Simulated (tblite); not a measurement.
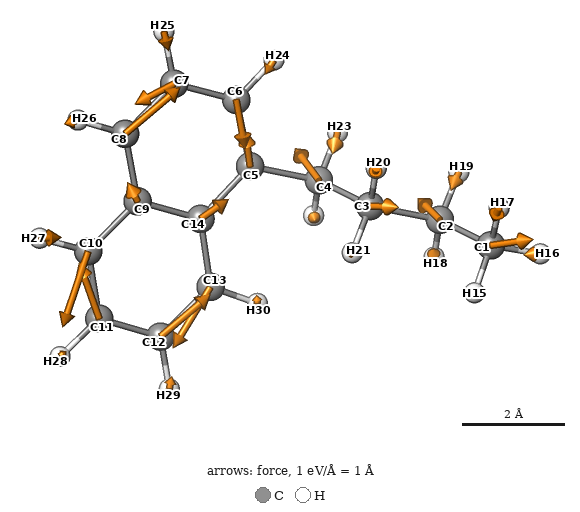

Starting geometry of C$_{14}$H$_{16}$ with the computed forces as orange arrows. Style: ball-and-stick. Shown face on.

The calculation used GFN2-xTB geometry optimisation, gas phase (tblite 0.8.0). 

> Is this structure relaxed? If not, where do the atoms go?

It isn't relaxed: the largest force vector, on a C atom, is 1.60 eV/Å. The final displacements have little in common with the starting forces (cosine between the two patterns 0.19). The energy falls by 3.72 kcal/mol in 72 geometry steps. The atom that moves furthest after the best rigid fit is an H atom (0.12 Å). Largest moves by element: H 0.12 Å, C 0.09 Å. Among the contacts that change: C–C 1.398 → 1.365 Å, C–H 1.115 → 1.093 Å, C–C 1.512 → 1.534 Å, C–H 1.095 → 1.081 Å. Among the angles between lasting bonds that change: H–C–H 104.3° → 107.5°, C–C–H 116.9° → 119.1°, C–C–H 118.3° → 120.6°. The run took 0.75 s on 2 threads of INTEL(R) XEON(R) PLATINUM 8581C CPU @ 2.30GHz, with other jobs on the host.

Hardware: 2 threads of Intel Xeon Platinum 8581C. The machine was shared with other jobs.
